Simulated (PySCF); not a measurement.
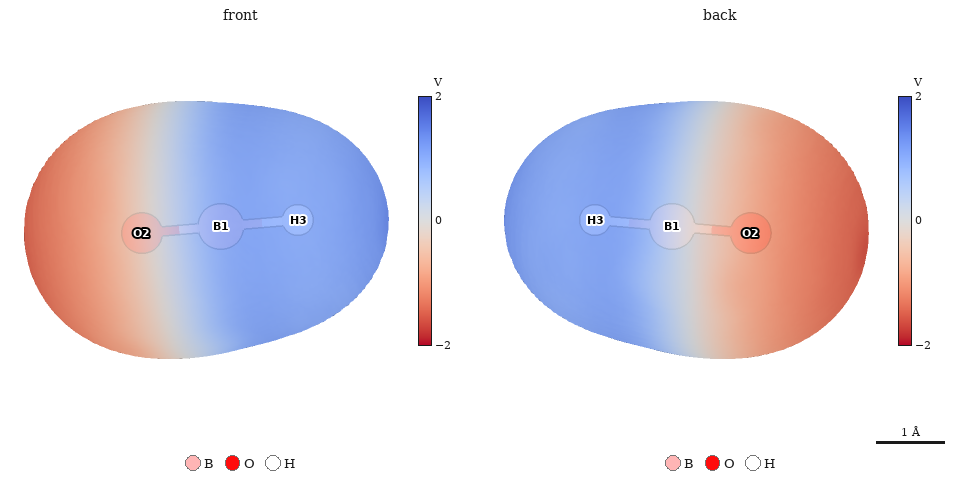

Figure. BHO (SMILES B=O). The molecular electrostatic potential painted on the density surface at 0.001 e/bohr³, seen from the front and from behind; red is negative and blue positive.

Geometry: PBE0-D4/def2-TZVP.

Method: Gaussian-basis quantum chemistry of an isolated molecule with PySCF, energy and nuclear gradient, functional PBE0 in PySCF.

> Which sites attract a positive test charge, and which a negative one?

A positive charge is drawn to the negative regions and a negative charge to the positive ones. The most negative region (about −1.5 V) lies over O2, the most positive (about +1.3 V) over H3. O2 is a likely acceptor of a hydrogen bond.

> How polar is the molecule by this calculation?

Its dipole moment is 2.79 D.

The PySCF run behind this (3 atoms in its input) took 2 s of wall time on 2 threads of Arm Neoverse V2. The host was shared, so the time is rough.
